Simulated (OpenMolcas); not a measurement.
# C2H6Te (dimethyl telluride): methods side by side

The species is C2H6Te (9 atoms), meant as a singlet with charge 0. As SMILES, `C[Te]C`. Geometry: relaxed at PBE0-D4/def2-TZVP.

Quantity: the vertical energy of the triplet above the singlet, in eV. The values are calculated.

```
                           level           kind     program  value (eV)  CPU time (all runs)
    HF/def2-SVP (core potential)   Hartree–Fock  OpenMolcas        3.41                 23 s
  BLYP/def2-SVP (core potential)            GGA  OpenMolcas        3.48              1.7 min
   PBE/def2-SVP (core potential)            GGA  OpenMolcas        3.42              1.8 min
revPBE/def2-SVP (core potential)            GGA  OpenMolcas        3.40              1.7 min
  TPSS/def2-SVP (core potential)       meta-GGA  OpenMolcas        3.50              2.5 min
r2SCAN/def2-SVP (core potential)       meta-GGA  OpenMolcas        3.44              2.3 min
 B3LYP/def2-SVP (core potential)  global hybrid  OpenMolcas        3.56              1.7 min
  PBE0/def2-SVP (core potential)  global hybrid  OpenMolcas        3.49                 97 s
```

Spin-orbit coupling, which can split open shells on such heavy atoms by tenths of an eV, is left out. The values span 3.40 to 3.56 eV. CPU times are rough (shared hosts): they show what a rung costs within a factor of a few.

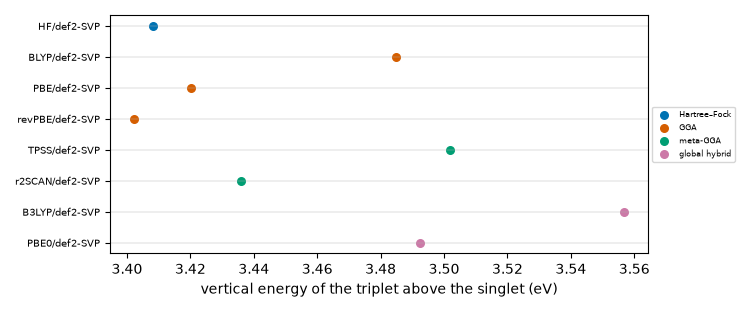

The values of the table, level by level.

Run times: 16 timed runs behind this (inputs of 9 atoms) took 11 to 93 s of wall time each (median 55 s), on one thread of Intel Xeon Platinum 8259CL (Skylake/Cascade Lake). Launch command of the longest: `pymolcas calc.inp > calc.log`. The machines were shared, so the times are rough.
